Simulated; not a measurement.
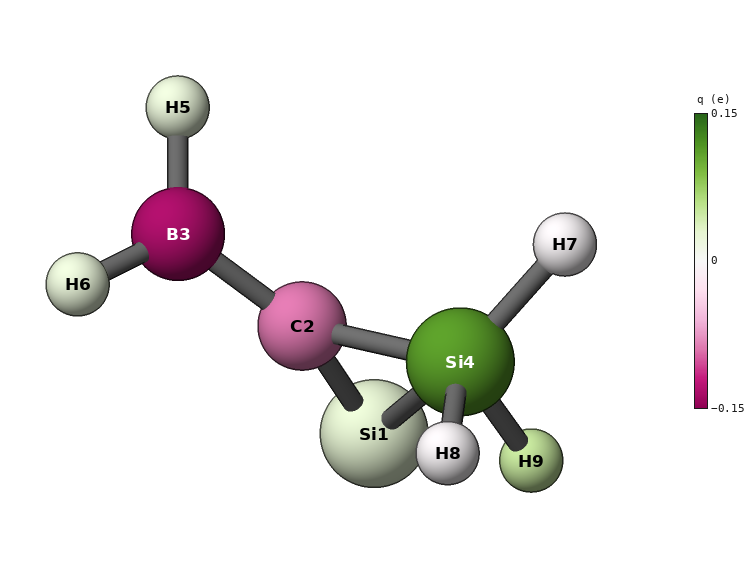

Atoms are coloured by their Mulliken charges. Computed geometry: PBE0-D4/def2-TZVP optimisation. No frequency run is at hand to confirm it as a minimum. Properties computed with RKS PBE0-D4/def2-TZVP.

List the Mulliken charges.

| atom | value (e) |
| --- | --- |
| Si1 | 0.03 |
| C2 | −0.09 |
| B3 | −0.13 |
| Si4 | 0.11 |
| H5 | 0.02 |
| H6 | 0.02 |
| H7 | 0.00 |
| H8 | 0.00 |
| H9 | 0.05 |

Mulliken values depend strongly on the basis set and can even reverse the polarity of a bond.

The PBE0-D4/def2-TZVP run behind this (9 atoms in its input) needed 2.1 min on 2 threads of Arm Neoverse V2. The host was shared, and the program was a development build.
